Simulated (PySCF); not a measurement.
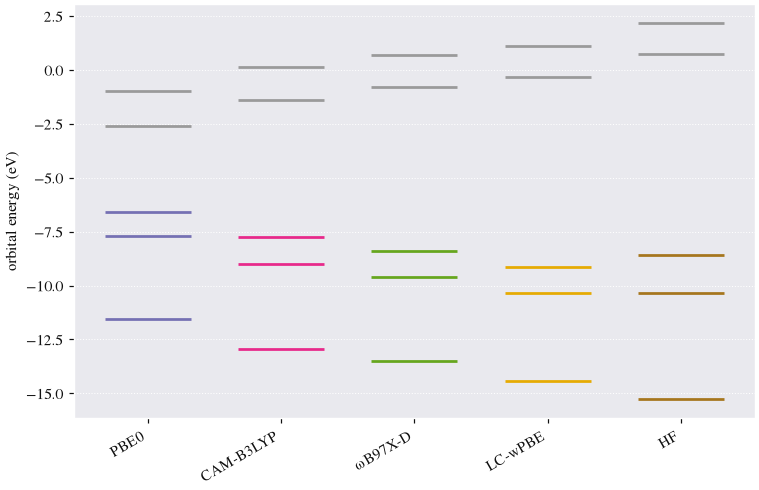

Frontier orbital energies of CH₂Si (silylidene), SMILES C=[Si] at one geometry, def2-SVPD, PySCF 2.14.0, at a PBE0-D3(BJ)/def2-SVP geometry (no frequency check). Empty levels are grey, levels within 0.1 eV stand side by side; all columns show the same few orbitals around the gap.

> Compare the HOMO-LUMO separations.

The separation grows from 3.98 eV (PBE0) to 9.34 eV (HF).

```tsv
level	HOMO (eV)	LUMO (eV)	separation (eV)
PBE0	−6.57	−2.59	3.98
CAM-B3LYP	−7.76	−1.41	6.35
ωB97X-D	−8.40	−0.80	7.60
LC-wPBE	−9.14	−0.32	8.82
HF	−8.60	0.74	9.34
```

Limits of at least one run: empty levels above zero depend strongly on the basis.

Cost: 5 timed runs behind this (inputs of 4 atoms) took 0.44 to 5.2 s of wall time each (median 4.2 s), on one thread of Arm Neoverse V1. The hosts were shared, so the times are rough.
